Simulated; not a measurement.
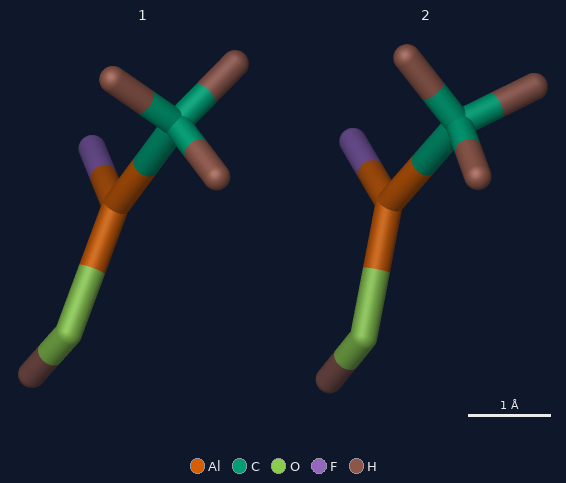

Two geometries of CH4AlFO, drawn at one scale. One is the start of a relaxation, the other its converged end. Style: stick. Shown from a free direction.

The calculation used RKS PBE0-D4/def2-TZVP. (force threshold 0.005 eV/Å; at most 200 steps)

Question: Which one is relaxed?

Answer: Structure 2 is the relaxed one. It is one of the separated products of a reaction. An H atom moves most after the best rigid fit: 0.35 Å. Largest moves by element: H 0.35 Å, F 0.31 Å, O 0.17 Å, Al 0.13 Å, C 0.01 Å. Near-neighbour distances that change, for instance: Al–O 1.694 → 1.689 Å. Among other motions, groups turn about Al–C by about 30°. The energy falls by 0.014 eV in 24 accepted moves (30 points after the start). Largest force component: 0.38 eV/Å at the start, 0.0031 eV/Å at the end. The line search rejected the trial steps at points 1, 13, 14, 17, 19, 21 of the run, counted from 0. The forces were under the threshold at step 15 (counted from 0), but the run went on from there. Cost: 61 s on 8 threads of Intel Xeon @ 2.50GHz, with other jobs on the host.
